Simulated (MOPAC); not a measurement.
**C4H10O2 (1,1-dimethoxyethane) at AM1**

What is the vertical ionisation energy of C4H10O2 (1,1-dimethoxyethane) at AM1? 

Program for the calculation: MOPAC 23.2.5.

2 further runs of the same task are left out: 2 set aside as unsound or not needed.

## 1. The system as given

C4H10O2 has 16 atoms, charge 0, and is taken as a singlet. SMILES: `COC(C)OC`. The shape was relaxed beforehand at AM1. This is one conformer, not always the lowest.

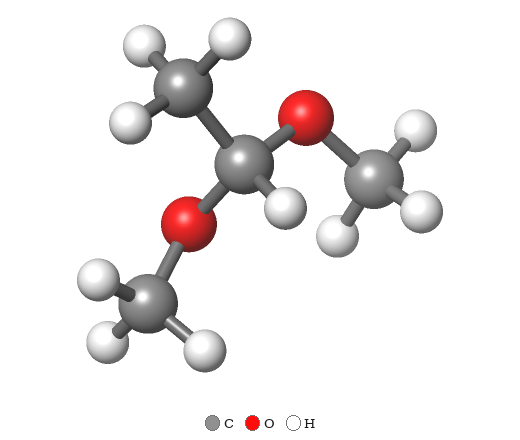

Viewed from a chosen angle; carbon grey, oxygen red, hydrogen white.

## 2. Vibrational wavenumbers at AM1

The input, c4h10o2.mop:

```
AM1 FORCE THERMO THREADS=1 AUX(PRECISION=6)
C4H10O2

C -1.257557 1 -1.351073 1 1.313115 1
O -0.393732 1 -1.450605 1 0.190846 1
C 0.372687 1 -0.287500 1 -0.054011 1
C 1.332669 1 -0.603338 1 -1.188071 1
O -0.618891 1 0.656762 1 -0.451584 1
C -0.228770 1 2.004544 1 -0.264975 1
H -1.770054 1 -2.344597 1 1.350511 1
H -0.665638 1 -1.177368 1 2.245810 1
H -1.999356 1 -0.528954 1 1.168877 1
H 0.906987 1 0.058262 1 0.875533 1
H 2.035265 1 -1.408288 1 -0.869855 1
H 0.764220 1 -0.949763 1 -2.083515 1
H 1.906724 1 0.315831 1 -1.450510 1
H -0.026226 1 2.213441 1 0.815136 1
H -1.105215 1 2.601596 1 -0.621262 1
H 0.678400 1 2.241123 1 -0.874299 1
```

Run with:

```bash
$ mopac c4h10o2.mop
```

c4h10o2.out:

```text
MOPAC v23.2.5
AM1 CALCULATION RESULTS

 *  AM1        - The AM1 Hamiltonian to be used
 *  FORCE      - FORCE CALCULATION SPECIFIED
 *  THREADS=1  - MULTI-THREADING NOT USED
 *  AUX        - OUTPUT AUXILIARY INFORMATION
 *  THERMO     - THERMODYNAMIC QUANTITIES TO BE CALCULATED
AM1 FORCE THERMO THREADS=1 AUX(PRECISION=6)
 C4H10O2

   ATOM   CHEMICAL          X               Y               Z
  NUMBER   SYMBOL      (ANGSTROMS)     (ANGSTROMS)     (ANGSTROMS)

     1       C         -1.25755700  *  -1.35107300  *   1.31311500  *
     2       O         -0.39373200  *  -1.45060500  *   0.19084600  *
     3       C          0.37268700  *  -0.28750000  *  -0.05401100  *
[... 12 lines of this table left out ...]
    16       H          0.67840000  *   2.24112300  *  -0.87429900  *

          CARTESIAN COORDINATES

    NO.       ATOM           X           Y           Z

     1         C         -1.2576     -1.3511      1.3131
     2         O         -0.3937     -1.4506      0.1908
     3         C          0.3727     -0.2875     -0.0540
[... 12 lines of this table left out ...]
    16         H          0.6784      2.2411     -0.8743

           Empirical Formula: C4 H10 O2  =    16 atoms

      MOLECULAR POINT GROUP   :   C1

      RHF CALCULATION, NO. OF DOUBLY OCCUPIED LEVELS = 19

          HEAT OF FORMATION =    -102.955817 KCALS/MOLE

          CARTESIAN COORDINATE DERIVATIVES

   NUMBER  ATOM         X            Y            Z

     1       C     -0.007006    -0.006048    -0.005880
     2       O     -0.018543    -0.029400    -0.026168
     3       C      0.027862     0.036748     0.002024
[... 12 lines of this table left out ...]
    16       H     -0.001266    -0.011285    -0.012777

 DIPOLE           X         Y         Z       TOTAL
 POINT-CHG.    -0.236     1.507     0.810     1.727
 HYBRID        -0.140     0.507     0.263     0.588
 SUM           -0.377     2.014     1.073     2.313

          GRADIENT NORM =   0.13181

          MOLECULAR WEIGHT =   90.12

          ROTATIONAL CONSTANTS IN CM(-1)

          A =    0.15477348   B =    0.09759639   C =    0.06577046

           PRINCIPAL MOMENTS OF INERTIA IN UNITS OF 10**(-40)*GRAM-CM**2

          A =      180.8627   B =      286.8216   C =      425.6128

          ORIENTATION OF MOLECULE IN FORCE CALCULATION

    NO.       ATOM         X         Y         Z

     1          C      -1.6852   -1.2410    0.4256
     2          O      -0.2654   -1.2410    0.4256
     3          C       0.3129    0.0496    0.4256
[... 12 lines of this table left out ...]
    16          H       0.9701    2.3711   -0.7316

    FIRST DERIVATIVES WILL BE USED IN THE CALCULATION OF SECOND DERIVATIVES

          ESTIMATED TIME TO COMPLETE CALCULATION =        0.75 SECONDS

    FOR POINT-GROUP C1   THERE ARE   1 UNIQUE SYMMETRY FUNCTIONS.

 STEP:   1 TIME =     0.01 SECS, INTEGRAL =      0.01 TIME LEFT: 172799.98
 STEP:   2 TIME =     0.01 SECS, INTEGRAL =      0.02 TIME LEFT: 172799.98
 STEP:   3 TIME =     0.01 SECS, INTEGRAL =      0.02 TIME LEFT: 172799.97
 STEP:   4 TIME =     0.01 SECS, INTEGRAL =      0.03 TIME LEFT: 172799.96
 STEP:   5 TIME =     0.01 SECS, INTEGRAL =      0.04 TIME LEFT: 172799.95
 STEP:   6 TIME =     0.01 SECS, INTEGRAL =      0.05 TIME LEFT: 172799.95
 STEP:   7 TIME =     0.01 SECS, INTEGRAL =      0.05 TIME LEFT: 172799.94
 STEP:   8 TIME =     0.00 SECS, INTEGRAL =      0.06 TIME LEFT: 172799.93
 STEP:   9 TIME =     0.01 SECS, INTEGRAL =      0.07 TIME LEFT: 172799.93
 STEP:  10 TIME =     0.01 SECS, INTEGRAL =      0.07 TIME LEFT: 172799.92
 STEP:  11 TIME =     0.01 SECS, INTEGRAL =      0.08 TIME LEFT: 172799.91
 STEP:  12 TIME =     0.01 SECS, INTEGRAL =      0.09 TIME LEFT: 172799.90
 STEP:  13 TIME =     0.01 SECS, INTEGRAL =      0.10 TIME LEFT: 172799.89
 STEP:  14 TIME =     0.01 SECS, INTEGRAL =      0.11 TIME LEFT: 172799.89
 STEP:  15 TIME =     0.01 SECS, INTEGRAL =      0.11 TIME LEFT: 172799.88
 STEP:  16 TIME =     0.01 SECS, INTEGRAL =      0.12 TIME LEFT: 172799.87
 STEP:  17 TIME =     0.01 SECS, INTEGRAL =      0.13 TIME LEFT: 172799.86
 STEP:  18 TIME =     0.01 SECS, INTEGRAL =      0.14 TIME LEFT: 172799.86
 STEP:  19 TIME =     0.01 SECS, INTEGRAL =      0.14 TIME LEFT: 172799.85
 STEP:  20 TIME =     0.01 SECS, INTEGRAL =      0.15 TIME LEFT: 172799.84
 STEP:  21 TIME =     0.01 SECS, INTEGRAL =      0.16 TIME LEFT: 172799.83
 STEP:  22 TIME =     0.01 SECS, INTEGRAL =      0.17 TIME LEFT: 172799.82
 STEP:  23 TIME =     0.01 SECS, INTEGRAL =      0.18 TIME LEFT: 172799.82
 STEP:  24 TIME =     0.00 SECS, INTEGRAL =      0.18 TIME LEFT: 172799.81
 STEP:  25 TIME =     0.01 SECS, INTEGRAL =      0.19 TIME LEFT: 172799.80
 STEP:  26 TIME =     0.01 SECS, INTEGRAL =      0.20 TIME LEFT: 172799.80
 STEP:  27 TIME =     0.01 SECS, INTEGRAL =      0.20 TIME LEFT: 172799.79
 STEP:  28 TIME =     0.00 SECS, INTEGRAL =      0.21 TIME LEFT: 172799.79
 STEP:  29 TIME =     0.01 SECS, INTEGRAL =      0.21 TIME LEFT: 172799.78
 STEP:  30 TIME =     0.01 SECS, INTEGRAL =      0.22 TIME LEFT: 172799.77
 STEP:  31 TIME =     0.01 SECS, INTEGRAL =      0.23 TIME LEFT: 172799.76
 STEP:  32 TIME =     0.01 SECS, INTEGRAL =      0.24 TIME LEFT: 172799.75
 STEP:  33 TIME =     0.00 SECS, INTEGRAL =      0.24 TIME LEFT: 172799.75
 STEP:  34 TIME =     0.01 SECS, INTEGRAL =      0.25 TIME LEFT: 172799.74
 STEP:  35 TIME =     0.01 SECS, INTEGRAL =      0.26 TIME LEFT: 172799.73
 STEP:  36 TIME =     0.01 SECS, INTEGRAL =      0.27 TIME LEFT: 172799.73
 STEP:  37 TIME =     0.01 SECS, INTEGRAL =      0.27 TIME LEFT: 172799.72
 STEP:  38 TIME =     0.00 SECS, INTEGRAL =      0.28 TIME LEFT: 172799.71
 STEP:  39 TIME =     0.01 SECS, INTEGRAL =      0.29 TIME LEFT: 172799.71
[... 39 lines left out ...]
          HEAT OF FORMATION =    -102.955817 KCALS/MOLE
[... 65 lines left out ...]
           MASS-WEIGHTED COORDINATE ANALYSIS (NORMAL COORDINATES)
[... 65 lines left out ...]
 TRANSITION DIPOLE   0.1893         C  6 -- H 14         +16.0% (999.0%)     98.4%
[... 7 lines left out ...]
 TRANSITION DIPOLE   0.2269         C  1 -- H  9         +19.3% (582.8%)     48.6%
[... 7 lines left out ...]
 TRANSITION DIPOLE   0.0077         C  4 -- H 11         +30.9% (516.3%)      0.0%
[... 7 lines left out ...]
 TRANSITION DIPOLE   0.1398         C  1 -- H  8         +14.2% (280.9%)      2.9%
[... 7 lines left out ...]
 TRANSITION DIPOLE   0.2458         C  6 -- H 14         +12.7% (234.4%)      3.7%
[... 7 lines left out ...]
 TRANSITION DIPOLE   0.1664         C  1 -- O  2         +13.0% (190.2%)      0.5%
[... 7 lines left out ...]
 TRANSITION DIPOLE   0.2451         C  6 -- H 14         +10.1% (122.5%)     15.3%
[... 7 lines left out ...]
 TRANSITION DIPOLE   0.2656         O  5 -- C  6         +13.1% (115.7%)      0.6%
[... 7 lines left out ...]
 TRANSITION DIPOLE   0.3093         C  4 -- H 12         +10.3% ( 85.3%)      3.1%
[... 7 lines left out ...]
 TRANSITION DIPOLE   0.3546         O  2 -- C  3         +11.6% ( 90.9%)      5.4%
[... 7 lines left out ...]
 TRANSITION DIPOLE   0.0964         C  4 -- H 13         +17.3% ( 65.8%)     22.6%
[... 7 lines left out ...]
 TRANSITION DIPOLE   0.2306         C  4 -- H 13         +26.2% ( 76.8%)     10.3%
[... 7 lines left out ...]
 TRANSITION DIPOLE   0.4404         C  3 -- O  5         +11.1% ( 49.8%)     25.6%
[... 7 lines left out ...]
 TRANSITION DIPOLE   0.2906         C  6 -- H 16         +14.1% ( 48.3%)      7.6%
[... 7 lines left out ...]
 TRANSITION DIPOLE   0.3024         C  6 -- H 16         +17.9% ( 52.9%)     13.2%
[... 7 lines left out ...]
 TRANSITION DIPOLE   0.1932         C  1 -- H  7         +15.0% ( 50.4%)     11.3%
[... 7 lines left out ...]
 TRANSITION DIPOLE   0.1313         C  3 -- C  4         +18.5% ( 54.8%)     89.7%
[... 7 lines left out ...]
 TRANSITION DIPOLE   0.5026         C  3 -- O  5         +15.6% ( 49.7%)     56.3%
[... 7 lines left out ...]
 TRANSITION DIPOLE   0.2920         C  1 -- O  2         +10.8% ( 39.2%)     58.0%
[... 7 lines left out ...]
 TRANSITION DIPOLE   1.2961         C  1 -- H  8         +11.5% ( 47.8%)      6.0%
[... 7 lines left out ...]
 TRANSITION DIPOLE   0.2072         C  1 -- H  8         +25.2% ( 44.8%)      7.2%
[... 7 lines left out ...]
 TRANSITION DIPOLE   0.3472         C  6 -- H 14         +19.4% ( 40.8%)     10.4%
[... 7 lines left out ...]
 TRANSITION DIPOLE   0.2275         C  3 -- H 10         +11.9% ( 38.4%)      3.1%
[... 7 lines left out ...]
 TRANSITION DIPOLE   0.9050         C  3 -- O  5         +12.5% ( 41.6%)     45.0%
[... 7 lines left out ...]
 TRANSITION DIPOLE   0.1038         C  4 -- H 11         +33.1% ( 50.8%)      2.2%
[... 7 lines left out ...]
 TRANSITION DIPOLE   0.6532         C  6 -- H 16         +12.0% ( 39.6%)      3.6%
[... 7 lines left out ...]
 TRANSITION DIPOLE   0.3187         C  4 -- H 11         +20.2% ( 41.5%)     10.0%
[... 7 lines left out ...]
 TRANSITION DIPOLE   0.2867         C  3 -- H 10         +12.7% ( 37.3%)      2.0%
[... 7 lines left out ...]
 TRANSITION DIPOLE   1.1381         C  3 -- O  5         +16.3% ( 59.9%)     49.1%
[... 7 lines left out ...]
 TRANSITION DIPOLE   0.1159         C  4 -- H 11         +21.8% ( 55.1%)      2.5%
[... 5 lines left out ...]
 VIBRATION         31   31A           ATOM PAIR      ENERGY CONTRIBUTION    RADIAL
 FREQUENCY          1485.63         C  6 -- H 15         +27.6% ( 56.3%)      0.1%
 TRANSITION DIPOLE   0.2003         C  6 -- H 14         +19.5% ( 47.3%)      1.6%
 TRAVEL (Ang.)       0.3197         C  6 -- H 16         +19.2% ( 47.0%)      1.5%
 REDUCED MASS        0.4441         C  3 -- O  5         +10.4% ( 34.6%)     94.6%
 EFFECTIVE MASS      3.4904
 FORCE CONSTANT      0.5774

 VIBRATION         32   32A           ATOM PAIR      ENERGY CONTRIBUTION    RADIAL
 FREQUENCY          1491.47         C  1 -- H  7         +21.6% ( 52.7%)      0.1%
 TRANSITION DIPOLE   0.3032         O  2 -- C  3         +17.3% ( 47.2%)     99.3%
 TRAVEL (Ang.)       0.2609         C  1 -- H  8         +13.8% ( 42.2%)      1.5%
 REDUCED MASS        0.6641         C  1 -- H  9         +13.3% ( 41.3%)      1.4%
 EFFECTIVE MASS      4.6921
 FORCE CONSTANT      0.8704

 VIBRATION         33   33A           ATOM PAIR      ENERGY CONTRIBUTION    RADIAL
 FREQUENCY          3031.38         C  3 -- H 10         +93.7% ( 98.0%)    100.0%
 TRANSITION DIPOLE   0.1900         C  4 -- H 12          +3.1% ( 17.9%)     99.0%
 TRAVEL (Ang.)       0.1605         C  3 -- C  4          +0.8% (  9.1%)     10.1%
 REDUCED MASS        0.8640         C  3 -- O  5          +0.7% (  8.6%)      8.8%
 EFFECTIVE MASS      1.3408
 FORCE CONSTANT      4.6779

 VIBRATION         34   34A           ATOM PAIR      ENERGY CONTRIBUTION    RADIAL
 FREQUENCY          3055.56         C  6 -- H 14         +56.0% ( 77.0%)     98.6%
 TRANSITION DIPOLE   0.1282         C  6 -- H 16         +42.0% ( 66.6%)     97.1%
 TRAVEL (Ang.)       0.2083         C  6 -- H 15          +1.0% ( 10.4%)      6.0%
 REDUCED MASS        0.5088         O  5 -- C  6          +0.9% (  9.7%)      0.0%
 EFFECTIVE MASS      1.4635
 FORCE CONSTANT      2.7986

 VIBRATION         35   35A           ATOM PAIR      ENERGY CONTRIBUTION    RADIAL
 FREQUENCY          3062.70         C  1 -- H  8         +69.3% ( 85.6%)     99.4%
 TRANSITION DIPOLE   0.1282         C  1 -- H  9         +26.5% ( 52.9%)     93.5%
 TRAVEL (Ang.)       0.1965         C  1 -- H  7          +3.3% ( 18.7%)     46.1%
 REDUCED MASS        0.5700         C  1 -- O  2          +0.9% (  9.7%)      0.2%
 EFFECTIVE MASS      1.4632
 FORCE CONSTANT      3.1504

 VIBRATION         36   36A           ATOM PAIR      ENERGY CONTRIBUTION    RADIAL
 FREQUENCY          3075.07         C  6 -- H 15         +48.6% ( 71.6%)     99.4%
 TRANSITION DIPOLE   0.1552         C  6 -- H 16         +30.1% ( 56.4%)     92.5%
 TRAVEL (Ang.)       0.2380         C  6 -- H 14         +19.2% ( 45.0%)     86.5%
 REDUCED MASS        0.3872         O  5 -- C  6          +0.9% ( 10.0%)      2.0%
 EFFECTIVE MASS      1.4652
 FORCE CONSTANT      2.1574

 VIBRATION         37   37A           ATOM PAIR      ENERGY CONTRIBUTION    RADIAL
 FREQUENCY          3076.69         C  4 -- H 12         +55.8% ( 76.9%)     98.9%
 TRANSITION DIPOLE   0.1886         C  4 -- H 13         +34.9% ( 60.8%)     94.9%
 TRAVEL (Ang.)       0.2189         C  4 -- H 11          +4.6% ( 22.2%)     52.6%
 REDUCED MASS        0.4573         C  3 -- H 10          +2.9% ( 17.6%)    100.0%
 EFFECTIVE MASS      1.4841
 FORCE CONSTANT      2.5505

 VIBRATION         38   38A           ATOM PAIR      ENERGY CONTRIBUTION    RADIAL
 FREQUENCY          3079.74         C  4 -- H 11         +59.2% ( 79.3%)     99.1%
 TRANSITION DIPOLE   0.1634         C  4 -- H 13         +32.6% ( 58.8%)     94.0%
 TRAVEL (Ang.)       0.2123         C  4 -- H 12          +6.5% ( 26.4%)     62.5%
 REDUCED MASS        0.4858         C  3 -- C  4          +1.0% ( 10.2%)      0.0%
 EFFECTIVE MASS      1.4905
 FORCE CONSTANT      2.7148

 VIBRATION         39   39A           ATOM PAIR      ENERGY CONTRIBUTION    RADIAL
 FREQUENCY          3081.53         C  1 -- H  7         +51.2% ( 73.6%)     99.1%
 TRANSITION DIPOLE   0.1496         C  1 -- H  9         +40.6% ( 65.5%)     95.7%
 TRAVEL (Ang.)       0.2193         C  1 -- H  8          +7.1% ( 27.4%)     64.1%
 REDUCED MASS        0.4550         C  1 -- O  2          +1.0% ( 10.2%)      1.6%
 EFFECTIVE MASS      1.4761
 FORCE CONSTANT      2.5459

 VIBRATION         40   40A           ATOM PAIR      ENERGY CONTRIBUTION    RADIAL
 FREQUENCY          3146.69         C  6 -- H 15         +51.1% ( 69.1%)     98.0%
 TRANSITION DIPOLE   0.1424         C  6 -- H 16         +25.9% ( 49.2%)     94.7%
 TRAVEL (Ang.)       0.2416         C  6 -- H 14         +22.7% ( 46.0%)     93.7%
 REDUCED MASS        0.3673         O  5 -- C  6          +0.2% (  4.4%)     72.4%
 EFFECTIVE MASS      1.1125
 FORCE CONSTANT      2.1426

 VIBRATION         41   41A           ATOM PAIR      ENERGY CONTRIBUTION    RADIAL
 FREQUENCY          3150.02         C  1 -- H  7         +46.1% ( 65.6%)     97.5%
 TRANSITION DIPOLE   0.1264         C  1 -- H  9         +32.1% ( 54.7%)     96.1%
 TRAVEL (Ang.)       0.2464         C  1 -- H  8         +21.6% ( 44.8%)     93.5%
 REDUCED MASS        0.3527         C  1 -- O  2          +0.2% (  4.2%)     79.7%
 EFFECTIVE MASS      1.1070
 FORCE CONSTANT      2.0617

 VIBRATION         42   42A           ATOM PAIR      ENERGY CONTRIBUTION    RADIAL
 FREQUENCY          3164.19         C  4 -- H 11         +35.2% ( 57.2%)     96.7%
 TRANSITION DIPOLE   0.1391         C  4 -- H 12         +34.0% ( 56.2%)     96.5%
 TRAVEL (Ang.)       0.2552         C  4 -- H 13         +30.4% ( 53.2%)     95.9%
 REDUCED MASS        0.3273         C  3 -- C  4          +0.2% (  4.6%)     99.5%
 EFFECTIVE MASS      1.1209
 FORCE CONSTANT      1.9308

      SYMMETRY NUMBER FOR POINT-GROUP C1  =  1

          SYSTEM IS A GROUND STATE

 C4H10O2

          MOLECULE IS NOT LINEAR

          THERE ARE 42 GENUINE VIBRATIONS IN THIS SYSTEM
          THIS THERMODYNAMICS CALCULATION IS LIMITED TO
          MOLECULES WHICH HAVE NO INTERNAL ROTATIONS

                    CALCULATED THERMODYNAMIC PROPERTIES
                                          *
   TEMP. (K)   PARTITION FUNCTION   H.O.F.    ENTHALPY  HEAT CAPACITY ENTROPY
                                   KCAL/MOL   CAL/MOLE    CAL/K/MOL  CAL/K/MOL

 298.00  VIB.     0.2766D+03                  3303.2247    19.9931    22.2581
         ROT.     0.1676D+06                   888.2803     2.9808    26.8858
         INT.     0.4637D+08                  4191.5050    22.9739    49.1439
[... 127 lines of this table left out ...]
         TOT.                      -99.750    8877.5808    35.0209    97.7498

   *: NOTE: HEATS OF FORMATION ARE RELATIVE TO THE
            ELEMENTS IN THEIR STANDARD STATE AT 298K
              (=  Standard Enthalpy of Formation).

            Hvib:  Zero-point energy is not included.
                   frequencies of less than zero cm-1 are not included.
            Hrot = (3/2)RT
            Htra = (3/2)RT + pV = (5/2)RT

            Heat capacity is Cp, not Cv

           FORCE CONSTANT IN CARTESIAN COORDINATES (Millidynes/A)

    ATOM   CHEMICAL       X               Y               Z
   NUMBER   SYMBOL  FORCE CONSTANT  FORCE CONSTANT  FORCE CONSTANT

      1       C        9.197437        8.696059        7.830507
      2       O        9.888582        8.348595        1.444745
      3       C        9.714564       10.003723        8.976023
[... 12 lines of this table left out ...]
     16       H        4.462047        1.581947        0.818481

 *                    *
 * JOB ENDED NORMALLY *
 *                    *

 TOTAL JOB TIME:             0.38 SECONDS

 == MOPAC DONE ==
```

Wall time 0.4 s (1 thread of Arm Neoverse N1, shared host).

(Part 1 of 2 ends here.)
